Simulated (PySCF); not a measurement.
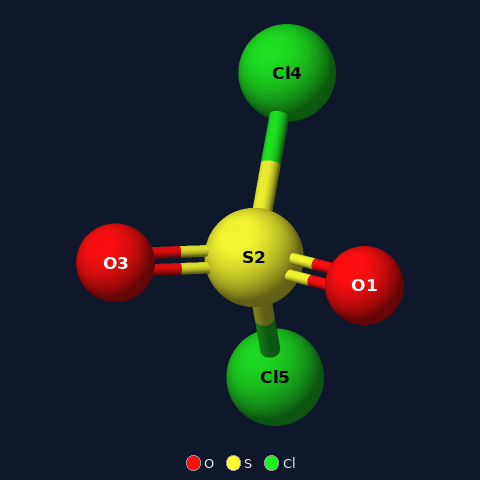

The geometry was computed by an optimisation with PBE0-D3(BJ)/def2-SVP. No frequency run is at hand to confirm it as a minimum. Properties computed with B3LYP/pcJ-1 indirect spin-spin coupling, non-relativistic, gas phase (PySCF 2.14.0). Isotopes: 17O, 33S.

Give the spin–spin coupling constants of these pairs, with the number of bonds between them: O1/S2, S2/O3, O1/O3.

| pair | bonds apart | J (Hz) |
| --- | --- | --- |
| O1, S2 | 1 | 72.0 |
| S2, O3 | 1 | 71.9 |
| O1, O3 | 2 | −7.3 |

The B3LYP/pcJ-1 indirect spin-spin coupling run behind this (5 atoms in its input) took 11 s on one thread of Arm Neoverse V1, with a peak memory of 0.69 GiB. The host was shared with other jobs, which can slow a run.
